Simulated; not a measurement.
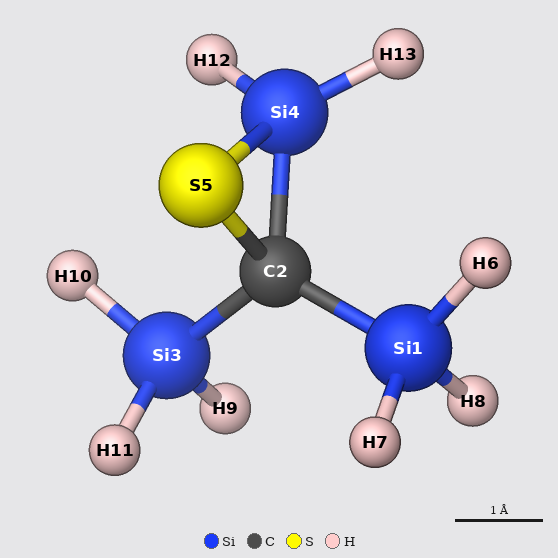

Computed geometry: PBE-D4/def2-SVP optimisation. No frequency run is at hand to confirm it as a minimum.

Give these bond angles: Si1–C2–Si3, Si1–C2–Si4, Si1–C2–S5, Si4–C2–S5, C2–Si1–H8, C2–Si1–H6, C2–Si1–H7, C2–Si4–S5, C2–Si4–H12, S5–Si4–H12, C2–S5–Si4.

```tsv
angle	degrees
Si1–C2–Si3	118.9
Si1–C2–Si4	117.8
Si1–C2–S5	111.2
Si4–C2–S5	68.0
C2–Si1–H8	109.7
C2–Si1–H6	109.5
C2–Si1–H7	110.2
C2–Si4–S5	57.4
C2–Si4–H12	118.6
S5–Si4–H12	118.4
C2–S5–Si4	54.6
```

Cost: the run behind this (13 atoms in its input) took 12 s of wall time on 4 threads of Arm Neoverse V2. The host was shared, so the time is rough. The program was a development build.
